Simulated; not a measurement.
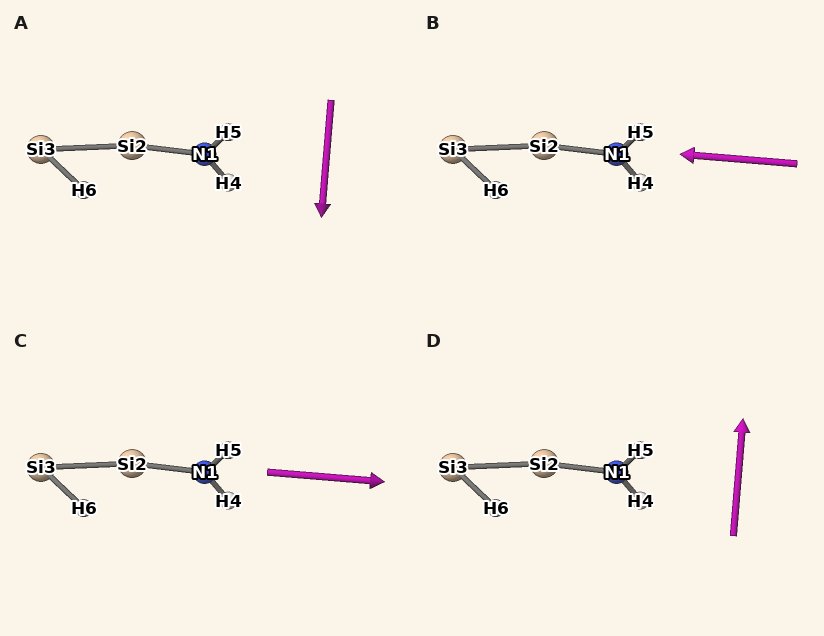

The same molecule four times, each with an arrow. Computed geometry: PBE-D4/def2-SVP optimisation. No frequency run is at hand to confirm it as a minimum. Properties computed with RKS PBE-D4/def2-SVP.

### Which arrow points along the dipole moment, from the negative to the positive end?

C. The dipole moment is 3.52 D; it points from the side of Si3 to the side of H4, H5 (the outermost atoms at the two ends).

The run behind this (6 atoms in its input) took 8 s of wall time on 2 threads of Arm Neoverse V1. The host was shared, and the program was a development build.
